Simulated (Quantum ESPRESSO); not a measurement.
## Band extrema and thermoelectric coefficients of AlN (2H polytype, cell built by hand)

Aim: where do the bands of AlN (2H polytype, cell built by hand) have their extrema, how heavy are electrons and holes, and what Seebeck coefficient follows?

Calculated with Quantum ESPRESSO 7.5; DFT PBEsol, scalar-relativistic, plane waves, GBRV ultrasoft pseudopotentials.

## Step 1: The structure

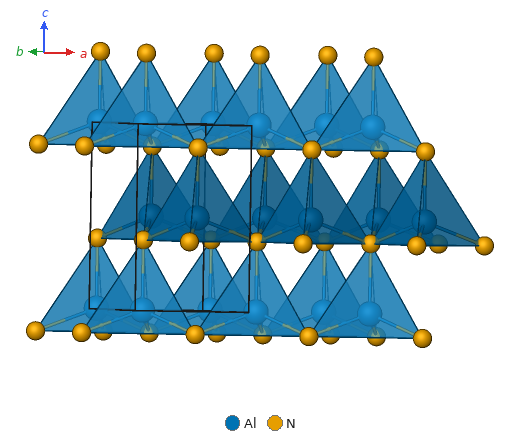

Start, viewed slightly off an axis; aluminium blue, nitrogen orange. 3×2×1 cells are drawn. Some periodic images of atoms are drawn too.

## Step 2: A first look on a coarse mesh

A cheap first run: it tells metal from semiconductor and sets the mesh and the occupations of what follows.

The input, probe.in:

```
 &control
    calculation='scf',
    prefix='x',
    outdir='./tmp',
    pseudo_dir='./pseudo',
    tprnfor=.true.,
    tstress=.true.,
    verbosity='high',
 /
 &system
    ibrav=0,
    nat=4,
    ntyp=2,
    ecutwfc=45.0,
    ecutrho=270.0,
    occupations='smearing',
    smearing='gaussian',
    degauss=0.01,
 /
 &electrons
    conv_thr=1.0d-07,
    mixing_beta=0.7,
    electron_maxstep=100,
 /
ATOMIC_SPECIES
 Al     26.9815  Al.upf
 N      14.0070  N.upf
CELL_PARAMETERS angstrom
     3.112000000    0.000000000    0.000000000
    -1.556000000    2.695071000    0.000000000
     0.000000000    0.000000000    5.081875000
ATOMIC_POSITIONS crystal
 Al     0.333333000   0.666667000   0.000000000
 Al     0.666667000   0.333333000   0.500000000
 N      0.333333000   0.666667000   0.375000000
 N      0.666667000   0.333333000   0.875000000
K_POINTS automatic
 6 6 4 0 0 0
```

On the command line:

```
> OMP_NUM_THREADS=1 mpirun -n 4 pw.x -nk 4 -in probe.in > probe.out
```

Output:

```text
Program PWSCF v.7.5

     This program is part of the open-source Quantum ESPRESSO suite
     for quantum simulation of materials; please cite
         "P. Giannozzi et al., J. Phys.:Condens. Matter 21 395502 (2009);
         "P. Giannozzi et al., J. Phys.:Condens. Matter 29 465901 (2017);
         "P. Giannozzi et al., J. Chem. Phys. 152 154105 (2020);
     in publications or presentations arising from this work. More details at

     Message from routine setup:
     using ibrav=0 with symmetry is DISCOURAGED, use correct ibrav instead

     G-vector sticks info
     --------------------
     sticks:   dense  smooth     PW     G-vecs:    dense   smooth      PW
     Sum         649     433    127                21615    11753    1985

     Using Slab Decomposition

     bravais-lattice index     =            0
     lattice parameter (alat)  =       5.8808  a.u.
     unit-cell volume          =     287.6275 (a.u.)^3
     number of atoms/cell      =            4
     number of atomic types    =            2
     number of electrons       =        16.00
     number of Kohn-Sham states=           12
     kinetic-energy cutoff     =      45.0000  Ry
     charge density cutoff     =     270.0000  Ry
     scf convergence threshold =      1.0E-07
     mixing beta               =       0.7000
     number of iterations used =            8  plain     mixing
     Exchange-correlation= SLA  PW   PSX  PSC
                           (   1   4  10   8   0   0   0)

     celldm(1)=   5.880828  celldm(2)=   0.000000  celldm(3)=   0.000000
     celldm(4)=   0.000000  celldm(5)=   0.000000  celldm(6)=   0.000000

     crystal axes: (cart. coord. in units of alat)
               a(1) = (   1.000000   0.000000   0.000000 )
               a(2) = (  -0.500000   0.866025   0.000000 )
               a(3) = (   0.000000   0.000000   1.632993 )

     reciprocal axes: (cart. coord. in units 2 pi/alat)
               b(1) = (  1.000000  0.577350 -0.000000 )
               b(2) = (  0.000000  1.154701  0.000000 )
               b(3) = (  0.000000 -0.000000  0.612372 )

     PseudoPot. # 1 for Al read from file:
     ./pseudo/Al.upf
     Pseudo is Ultrasoft + core correction, Zval =  3.0
     Using radial grid of  893 points,  3 beta functions with:
                l(1) =   0
                l(2) =   1
                l(3) =   2
     Q(r) pseudized with  8 coefficients,  rinner =    0.900   0.900   0.900
                                                       0.900   0.900

     PseudoPot. # 2 for N  read from file:
     ./pseudo/N.upf
     Pseudo is Ultrasoft + core correction, Zval =  5.0
     Using radial grid of  729 points,  4 beta functions with:
                l(1) =   0
                l(2) =   0
                l(3) =   1
                l(4) =   1
     Q(r) pseudized with  8 coefficients,  rinner =    0.900   0.900   0.900

     atomic species   valence    mass     pseudopotential
     Al                3.00    26.98150     Al( 1.00)
     N                 5.00    14.00700     N ( 1.00)

     12 Sym. Ops. (no inversion) found ( 6 have fractional translation)

                                    s                        frac. trans.

      isym =  1     identity

 cryst.   s( 1) = (     1          0          0      )
                  (     0          1          0      )
                  (     0          0          1      )

 cart.    s( 1) = (  1.0000000  0.0000000  0.0000000 )
                  (  0.0000000  1.0000000  0.0000000 )
                  (  0.0000000  0.0000000  1.0000000 )

      isym =  2     180 deg rotation - cart. axis [0,0,1]

 cryst.   s( 2) = (    -1          0          0      )    f =(  0.0000000 )
                  (     0         -1          0      )       (  0.0000000 )
                  (     0          0          1      )       ( -0.5000000 )

 cart.    s( 2) = ( -1.0000000  0.0000000  0.0000000 )    f =( -0.0000000 )
                  (  0.0000000 -1.0000000  0.0000000 )       (  0.0000000 )
                  (  0.0000000  0.0000000  1.0000000 )       ( -0.8164966 )

      isym =  3      60 deg rotation - cryst. axis [0,0,1]

 cryst.   s( 3) = (     1          1          0      )    f =(  0.0000010 )
                  (    -1          0          0      )       (  0.0000000 )
                  (     0          0          1      )       ( -0.5000000 )

 cart.    s( 3) = (  0.5000000 -0.8660254  0.0000000 )    f =(  0.0000010 )
                  (  0.8660254  0.5000000  0.0000000 )       (  0.0000000 )
                  (  0.0000000  0.0000000  1.0000000 )       ( -0.8164966 )

      isym =  4      60 deg rotation - cryst. axis [0,0,-1]

 cryst.   s( 4) = (     0         -1          0      )    f =(  0.0000000 )
                  (     1          1          0      )       ( -0.0000010 )
                  (     0          0          1      )       ( -0.5000000 )

 cart.    s( 4) = (  0.5000000  0.8660254  0.0000000 )    f =(  0.0000005 )
                  ( -0.8660254  0.5000000  0.0000000 )       ( -0.0000009 )
                  (  0.0000000  0.0000000  1.0000000 )       ( -0.8164966 )

      isym =  5     120 deg rotation - cryst. axis [0,0,1]

 cryst.   s( 5) = (     0          1          0      )
                  (    -1         -1          0      )
                  (     0          0          1      )

 cart.    s( 5) = ( -0.5000000 -0.8660254  0.0000000 )
                  (  0.8660254 -0.5000000  0.0000000 )
                  (  0.0000000  0.0000000  1.0000000 )

      isym =  6     120 deg rotation - cryst. axis [0,0,-1]

 cryst.   s( 6) = (    -1         -1          0      )
                  (     1          0          0      )
                  (     0          0          1      )

 cart.    s( 6) = ( -0.5000000  0.8660254  0.0000000 )
                  ( -0.8660254 -0.5000000  0.0000000 )
                  (  0.0000000  0.0000000  1.0000000 )

      isym =  7     inv. 180 deg rotation - cart. axis [0,1,0]

 cryst.   s( 7) = (     1          0          0      )    f =(  0.0000010 )
                  (    -1         -1          0      )       (  0.0000000 )
                  (     0          0          1      )       ( -0.5000000 )

 cart.    s( 7) = (  1.0000000  0.0000000  0.0000000 )    f =(  0.0000010 )
                  (  0.0000000 -1.0000000  0.0000000 )       (  0.0000000 )
                  (  0.0000000  0.0000000  1.0000000 )       ( -0.8164966 )

      isym =  8     inv. 180 deg rotation - cart. axis [1,0,0]

 cryst.   s( 8) = (    -1          0          0      )
                  (     1          1          0      )
                  (     0          0          1      )

[...]
occupation numbers
[...]
k = 0.0000-0.5774 0.0000 (  1464 PWs)   bands (ev):

[...]
occupation numbers
[...]
k = 0.0000-0.5774 0.1531 (  1476 PWs)   bands (ev):

[...]
occupation numbers
[...]
k = 0.0000-0.5774-0.3062 (  1464 PWs)   bands (ev):

[...]
occupation numbers
[...]
k = 0.1667 0.2887 0.0000 (  1458 PWs)   bands (ev):

[...]
occupation numbers
[...]
k = 0.1667 0.2887 0.1531 (  1470 PWs)   bands (ev):

[...]
occupation numbers
[...]
k = 0.1667 0.2887-0.3062 (  1478 PWs)   bands (ev):

[...]
occupation numbers
[...]
k = 0.1667 0.4811 0.0000 (  1465 PWs)   bands (ev):

[...]
occupation numbers
[...]
k = 0.1667 0.4811 0.1531 (  1463 PWs)   bands (ev):

[...]
occupation numbers
[...]
k = 0.1667 0.4811-0.3062 (  1466 PWs)   bands (ev):

    -5.9390  -5.9390   1.6817   1.6817   4.2206   4.2206   5.7102   5.7102
    12.7684  12.7684  15.8677  15.8677

     occupation numbers
     1.0000   1.0000   1.0000   1.0000   1.0000   1.0000   1.0000   1.0000
     0.0000   0.0000   0.0000   0.0000

          k = 0.3333 0.5774 0.0000 (  1458 PWs)   bands (ev):

    -5.7442  -5.7442   2.0314   3.0063   3.0063   4.3309   4.3739   4.3740
    11.5455  15.0193  16.2815  16.2816

     occupation numbers
     1.0000   1.0000   1.0000   1.0000   1.0000   1.0000   1.0000   1.0000
     0.0000   0.0000   0.0000   0.0000

          k = 0.3333 0.5774 0.1531 (  1467 PWs)   bands (ev):

    -5.7246  -5.7246   2.2775   2.3884   2.3884   3.8517   5.2381   5.2381
    12.3684  14.8263  15.1784  15.1785

     occupation numbers
     1.0000   1.0000   1.0000   1.0000   1.0000   1.0000   1.0000   1.0000
     0.0000   0.0000   0.0000   0.0000

          k = 0.3333 0.5774-0.3062 (  1440 PWs)   bands (ev):

    -5.7047  -5.7047   2.0128   2.0128   2.9618   2.9618   5.8962   5.8962
    13.9225  13.9225  14.3339  14.3339

     occupation numbers
     1.0000   1.0000   1.0000   1.0000   1.0000   1.0000   1.0000   1.0000
     0.0000   0.0000   0.0000   0.0000

     the Fermi energy is     8.3976 ev

!    total energy              =     -53.94138681 Ry
     estimated scf accuracy    <       0.00000002 Ry
     smearing contrib. (-TS)   =      -0.00000000 Ry
     internal energy E=F+TS    =     -53.94138681 Ry

     The total energy is F=E-TS. E is the sum of the following terms:
     one-electron contribution =      -2.51848821 Ry
     hartree contribution      =      11.32410856 Ry
     xc contribution           =     -19.53168216 Ry
     ewald contribution        =     -43.21532501 Ry

     convergence has been achieved in   9 iterations

     Forces acting on atoms (cartesian axes, Ry/au):

     atom    1 type  1   force =     0.00000000    0.00000000   -0.00826179
     atom    2 type  1   force =    -0.00000000    0.00000000   -0.00826179
     atom    3 type  2   force =    -0.00000000   -0.00000000    0.00826179
     atom    4 type  2   force =    -0.00000000    0.00000000    0.00826179
     The non-local contrib.  to forces
     atom    1 type  1   force =    -0.00000000   -0.00000000   -0.00617929
     atom    2 type  1   force =     0.00000000    0.00000000   -0.00617929
     atom    3 type  2   force =     0.00000000   -0.00000000    0.02763989
     atom    4 type  2   force =     0.00000000    0.00000000    0.02763989
     The ionic contribution  to forces
     atom    1 type  1   force =     0.00000707   -0.00000416    0.03438137
     atom    2 type  1   force =    -0.00000707    0.00000416    0.03438137
     atom    3 type  2   force =     0.00000745   -0.00000439   -0.03438137
     atom    4 type  2   force =    -0.00000745    0.00000439   -0.03438137
     The local contribution  to forces
     atom    1 type  1   force =    -0.00000110    0.00000069   -0.03713382
     atom    2 type  1   force =     0.00000329   -0.00000196   -0.03713942
     atom    3 type  2   force =     0.00002737   -0.00001578    0.01528058
     atom    4 type  2   force =    -0.00008210    0.00004738    0.01528103
     The core correction contribution to forces
[...]
The Hubbard contrib.    to forces
     atom    1 type  1   force =     0.00000000    0.00000000    0.00000000
     atom    2 type  1   force =     0.00000000    0.00000000    0.00000000
     atom    3 type  2   force =     0.00000000    0.00000000    0.00000000
     atom    4 type  2   force =     0.00000000    0.00000000    0.00000000
     The SCF correction term to forces
     atom    1 type  1   force =    -0.00000000    0.00000000    0.00000070
     atom    2 type  1   force =     0.00000000   -0.00000000    0.00000070
     atom    3 type  2   force =    -0.00000000    0.00000000   -0.00000150
     atom    4 type  2   force =     0.00000000   -0.00000000   -0.00000150

     Total force =     0.016524     Total SCF correction =     0.000002

     Computing stress (Cartesian axis) and pressure

          total   stress  (Ry/bohr**3)                   (kbar)     P=      -30.50
  -0.00013410  -0.00000000   0.00000000          -19.73       -0.00        0.00
  -0.00000000  -0.00013410   0.00000000           -0.00      -19.73        0.00
   0.00000000   0.00000000  -0.00035370            0.00        0.00      -52.03

     kinetic stress (kbar)   8828.09      0.00      0.00
                                0.00   8828.09     -0.00
                                0.00     -0.00   8785.26

     local   stress (kbar)  -3521.04     -0.01      0.00
                               -0.01  -3521.06     -0.00
                                0.00     -0.00  -3913.19

     nonloc. stress (kbar)   2641.67      0.00      0.00
                                0.00   2641.67      0.00
                                0.00      0.00   2634.23

     hartree stress (kbar)   1899.44     -0.00      0.00
                               -0.00   1899.44     -0.00
                                0.00     -0.00   1992.75

     exc-cor stress (kbar)    604.42      0.00     -0.00
                                0.00    604.42      0.00
                               -0.00      0.00    604.88

     corecor stress (kbar)  -2999.93     -0.00      0.00
                               -0.00  -2999.93     -0.00
                                0.00     -0.00  -2998.53

     ewald   stress (kbar)  -7472.38      0.02      0.00
                                0.02  -7472.36      0.00
                                0.00      0.00  -7157.44

     hubbard stress (kbar)      0.00      0.00      0.00
                                0.00      0.00      0.00
                                0.00      0.00      0.00

     DFT-D   stress (kbar)      0.00      0.00      0.00
[...]
XDM     stress (kbar)      0.00      0.00      0.00
[...]
dft-nl  stress (kbar)      0.00      0.00      0.00
                                0.00      0.00      0.00
                                0.00      0.00      0.00

     TS-vdW  stress (kbar)      0.00      0.00      0.00
                                0.00      0.00      0.00
                                0.00      0.00      0.00

     MDB     stress (kbar)      0.00      0.00      0.00
                                0.00      0.00      0.00
                                0.00      0.00      0.00

     3D-RISM stress (kbar)      0.00      0.00      0.00
                                0.00      0.00      0.00
                                0.00      0.00      0.00

     Writing all to output data dir ./tmp/x.save/ :
     XML data file, charge density, pseudopotentials, collected wavefunctions

   JOB DONE.
```

Elapsed: 3.5 s, on 4 MPI ranks of Intel Xeon at 2.70GHz, shared host; peak memory 0.08 GiB.

A gap read on the k-mesh alone can miss the band edges.

This step gave:

```
free energy                  : -733.9100 eV
energy per atom              : -183.4775 eV
volume per atom              : 10.66 Å³
pressure                     : -3.050 GPa
gap on the ground-state mesh : 4.037 eV
```

Force by atom:

| atom | x (eV/Å) | y (eV/Å) | z (eV/Å) | size |
| --- | --- | --- | --- | --- |
| Al1 | 0.000 | 0.000 | -0.212 | 0.212 |
| Al2 | 0.000 | 0.000 | -0.212 | 0.212 |
| N3 | 0.000 | 0.000 | 0.212 | 0.212 |
| N4 | 0.000 | 0.000 | 0.212 | 0.212 |

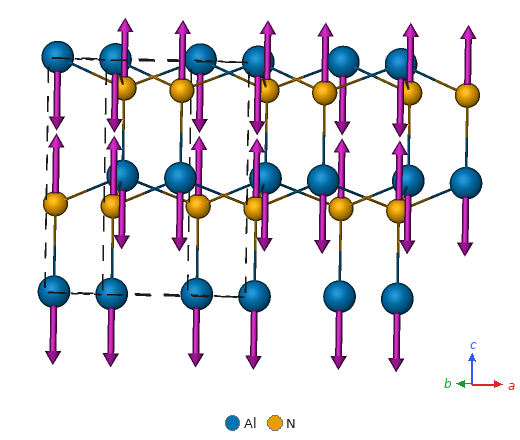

Force as arrows, the longest 0.212 eV/Å. 3×2×1 cells are drawn. Some periodic images of atoms are drawn too.

The cell starts stretched (-3.0 GPa), and the mesh shows a gap of 4.04 eV.

(Part 1 of 6 ends here.)

[Launcher and loader lines and one remark on files are left out of these logs.]

[Logs are printed without paths, hosts, clocks, repeated set-up lines and the standing remarks that a program may print on its own settings, such as how far it seeks lower states.]

[Hosts, paths, dates, database ids (printed as entryN), source tags and the programs' standing remarks are cut or masked in the printed files.]
